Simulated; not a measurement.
C$_{5}$H$_{3}$NO$_{3}$ (SMILES O=Cc1ncoc1C=O)

Input file:

```
basis:
  gaussian:
    orbitals: def2-SVPD
crystal:
  periodic: [false, false, false]
  atoms:
    - symbol: C
      position_ang: [0.684477, 0.367084, 0.105087]
    - symbol: C
      position_ang: [-0.129216, -0.867083, 0.119933]
    - symbol: C
      position_ang: [-0.574664, -2.921151, 0.355810]
    - symbol: C
      position_ang: [-1.472712, -1.035607, -0.164484]
    - symbol: C
      position_ang: [-2.545114, -0.107042, -0.567201]
    - symbol: N
      position_ang: [0.415875, -2.092440, 0.449098]
    - symbol: O
      position_ang: [0.251837, 1.461145, -0.176556]
    - symbol: O
      position_ang: [-1.744041, -2.357187, -0.009170]
    - symbol: O
      position_ang: [-3.683639, -0.455740, -0.774274]
    - symbol: H
      position_ang: [1.752963, 0.197819, 0.381747]
    - symbol: H
      position_ang: [-0.579644, -3.996000, 0.532247]
    - symbol: H
      position_ang: [-2.197248, 0.946213, -0.660227]
hamiltonian:
  xc: {name: PBE0}
output:
  forces: true
  orbitals: {seedname: orbitals}
```

Run with:

```sh
dft run input.yaml --threads 2 --pin off --max-ram 5220MiB --events-out events.jsonl --progress --plain --runs-dir runs
```

Geometry: B3LYP/def2-SVP.

Level of theory: isolated molecule in a Gaussian basis; Kohn-Sham density functional theory, functional PBE0.

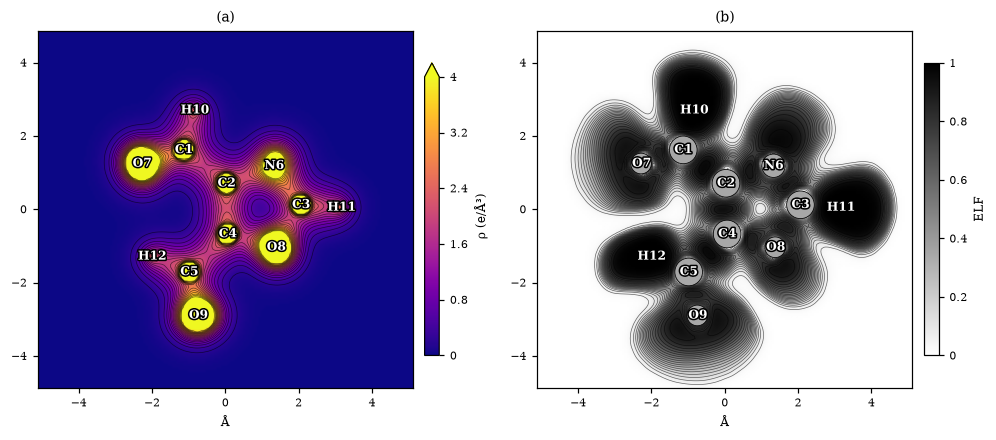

Figure 1. (a) electron density; (b) electron localisation function on the molecular plane. Grey discs cover the atomic cores in the ELF map.

### What do the fields say about this system?

Atoms in the plane: C, N, O and H. C–O (1.21 Å): ρ is about 3.3 e/Å³ halfway; the ELF peaks at about 0.90 between the atoms (a short, multiple covalent bond). C–N (1.29 Å): the density is about 2.7 e/Å³ at the midpoint; the ELF peaks at about 0.90 between the atoms: a covalent bond. C–C (1.38 Å): ρ at the midpoint is about 2.1 e/Å³; the ELF peaks at about 0.95 between the atoms (a covalent bond). C–H (1.09 Å): ρ is about 2.1 e/Å³ halfway; the ELF climbs to about 1 towards the hydrogen, as it does in any bond to H (an ordinary covalent bond to hydrogen). C–O (1.35 Å): the density is about 2.4 e/Å³ at the midpoint; the ELF peaks at about 0.90 between the atoms (a shared but strongly polarised pair). The ELF also peaks beside O9, O8, O7 and N6, away from the bonds: lone-pair regions.

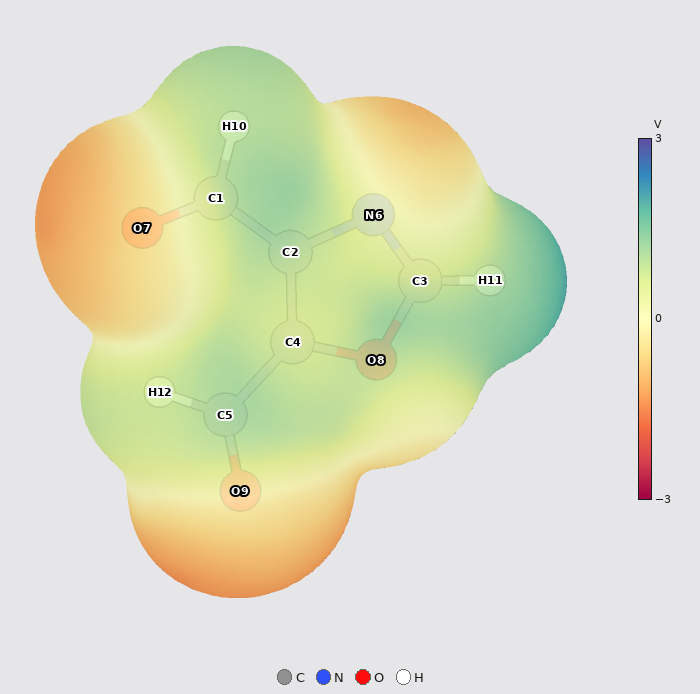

Figure 2. The electrostatic potential painted on the density surface at 0.002 e/bohr³, seen at a tilt; red is negative and blue positive.

### Where is the surface potential most negative and most positive?

The most negative region (about −1.4 V) lies over O9, the most positive (about +2.0 V) over H11. O9 is a likely acceptor of a hydrogen bond.

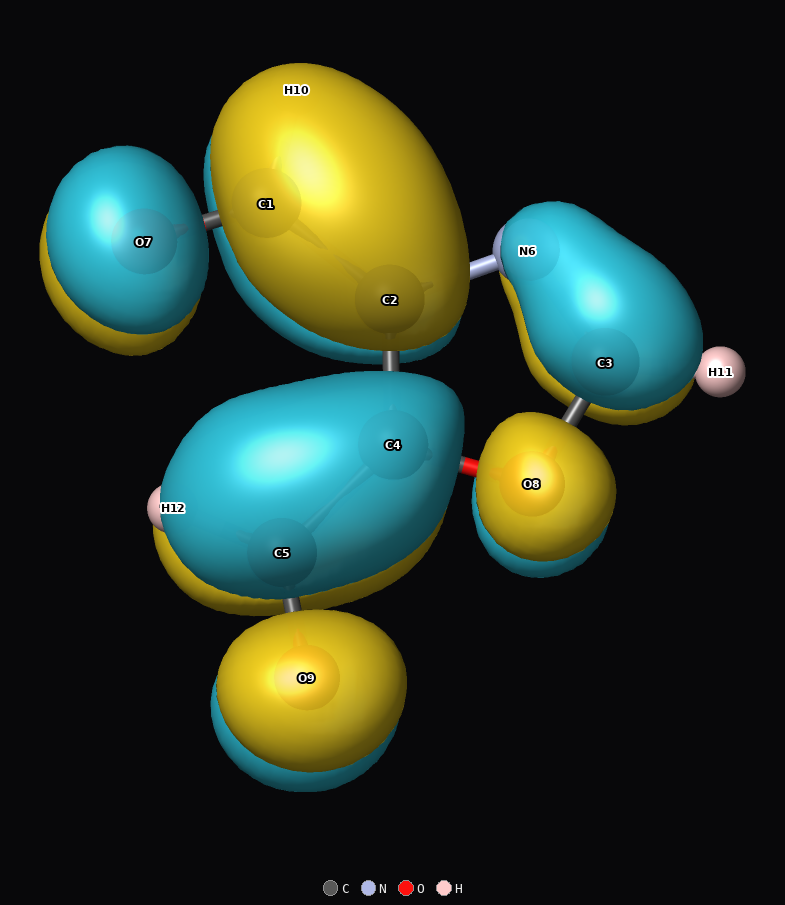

Figure 3. The LUMO at ±0.06 Å⁻³ᐟ² (yellow and cyan are the two phases), seen at a tilt.

### Where does this orbital lie, and at what energy?

By Hirshfeld shares it lies mainly on C5 (about 15 %), C1 (about 15 %), O9 (about 15 %), C4 (about 15 %), O7 (about 10 %) and C2 (about 10 %); it changes sign across the molecular plane (π type); π-bonding across C1–C2 and C4–C5; π-antibonding (a node) across C1–O7, C2–C4 and C5–O9. Its energy is −3.28 eV.

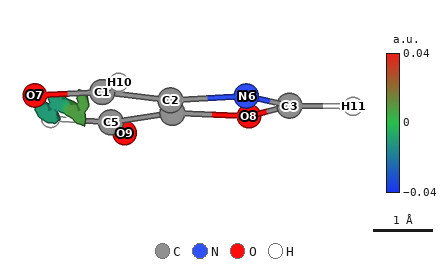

Figure 4. Non-covalent interaction (NCI) plot: the surface where the reduced density gradient is 0.4, for densities under 0.05 a.u., coloured by sign(λ₂)ρ; seen from one side.

### What holds or crowds the atoms apart from the covalent bonds?

Between H12 and C5 on one side and O7 on the other: a weak contact, attractive (blue-green) on one side and crowded (olive to red) on the other.

The run behind this (12 atoms in its input) took 20 s on 2 threads of Intel Xeon at 2.5 GHz (Skylake/Cascade Lake). The host was shared, and the program was a development build.
